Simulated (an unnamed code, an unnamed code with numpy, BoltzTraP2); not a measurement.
# MgSnS2 (invented, CuAu-ordered zincblende type): electron mobility, acoustic against temperature, fitted and tested on a withheld row

System: MgSnS2 (invented, CuAu-ordered zincblende type), 1 Mg, 1 Sn and 2 S in the cell, space group P-4m2. Cell as run: a = 4.124, b = 4.124, c = 6.258 Å, angles 90.0, 90.0, 90.0°, 4 atoms. From the study “MgSnS2 (invented, CuAu-ordered zincblende type): polar coupling, polarons and model mobilities”.

Method: DFT LDA, scalar-relativistic, plane waves, PAW (unnamed code). Settings shared by all rows: cutoff 420 eV. The relaxation-time mobilities include in-scattering, computed again from the inputs after a first pass without it. The continuum model cannot tell whether a carrier traps itself on a few atoms, as holes do in many halides and oxides. Two models stand side by side: the polaron model dresses the carrier and counts polar modes alone, while the relaxation-time model keeps the bare mass and adds acoustic and impurity scattering, so their mobilities need not agree. Hellwarth's formula also reads low where kT is well under the phonon energy, by about 3kT/2ħω. These are closed-form models on parabolic, isotropic bands, good for trends.

Models at n = N_ionised = 1e16 cm^-3; no intervalley or optical deformation scattering.

The table, with one value held back:

```csv
temperature (K),"electron mobility, acoustic (cm²/Vs)"
100,8280
150,4510
200,2930
300,1590
400,?
500,741
700,448
```

Choose a law, fit it, and give the withheld electron mobility, acoustic (temperature = 400 K).

**Law.** Phonon-limited mobilities often follow a power of the temperature over a limited range, a straight line of ln μ against ln T. Only rows from 200 K up are used. In symbols, ln μ = c0 + c1 ln T, with electron mobility, acoustic in cm²/Vs.

**Fit.** Least squares on 4 rows: the means are 5.94195 for ln T and 7.01677 for ln μ; the sums about the means are Sxx = 0.916402 and Sxy = -1.37324. So c1 = Sxy/Sxx = -1.4985 and c0 = 7.01677 − c1 × 5.94195 = 15.921.

```csv
temperature (K),ln T,ln μ,computed,fit,computed − fit
200,5.2983,7.9828,2930,2926.3,3.7
300,5.7038,7.3715,1590,1593.8,-3.8
500,6.2146,6.6080,741,741.3,-0.3
700,6.5511,6.1048,448,447.7,0.3
```

The exponent is c1 = -1.5, so μ goes as T^-1.5 over this range. This recovers the T^(−3/2) law that the deformation-potential formula has built in.

**Prediction.** At temperature = 400 K, ln T = 5.9915, the fit gives ln μ = 6.9427, so the law predicts 1035.6 cm²/Vs. The computed value is 1040 cm²/Vs, 4.4 above the prediction (0.4 % of it). The row lies between fitted rows, so this is an interpolation.

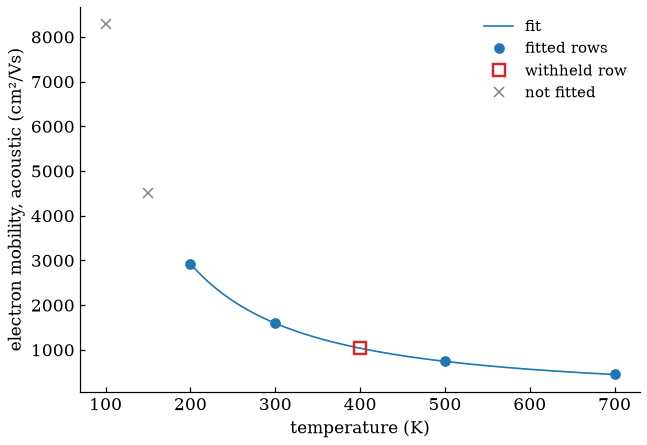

The rows, the fitted law and the withheld row.

Wall times in the study that this comes from, which may hold more runs than are used here (LDA, MgSnS2, 4 atoms), all on 2 threads of AMD EPYC 9R45 (Zen 5), shared host:

| program | run | k-mesh | cutoff | dense mesh | runs | wall time |
| --- | --- | --- | --- | --- | --- | --- |
| unnamed code | SCF | 4×4×4 | 420 eV | – | 1 | 0.66 s |
| unnamed code | cell relaxation | 6×6×4 | 420 eV | – | 1 | 4.1 s |
| unnamed code | cell relaxation | 8×8×6 | 420 eV | – | 2 | 4.8 to 17 s each |
| unnamed code | SCF, dense-mesh levels and bands, from a saved state | 8×8×6 | 420 eV | 14×14×10 | 1 | 9.5 s |
| unnamed code | SCF and states at listed k-points, from a saved state | 8×8×6 | 420 eV | – | 3 | 2.6 to 9.9 s each |
| BoltzTraP2 | BoltzTraP2 interpolation and integration | – | – | 14×14×10 | 1 | 2.9 s |
| unnamed code | relaxation of atoms and states at listed k-points | 8×8×6 | 420 eV | – | 6 | 4.6 to 15 s each |
| unnamed code | relaxation of atoms | 8×8×6 | 420 eV | – | 1 | 20 s |
| unnamed code | SCF | 8×8×6 | 420 eV | – | 1 | 1.9 s |
| unnamed code | DFPT phonons | 8×8×6 | 420 eV | – | 1 | 82 s |

[Launcher and loader lines and one remark on files are left out of these logs.]

[Logs are printed without paths, hosts, clocks, repeated set-up lines and the standing remarks that a program may print on its own settings, such as how far it seeks lower states.]

[Hosts, paths, dates, database ids (printed as entryN), source tags and the programs' standing remarks are cut or masked in the printed files.]
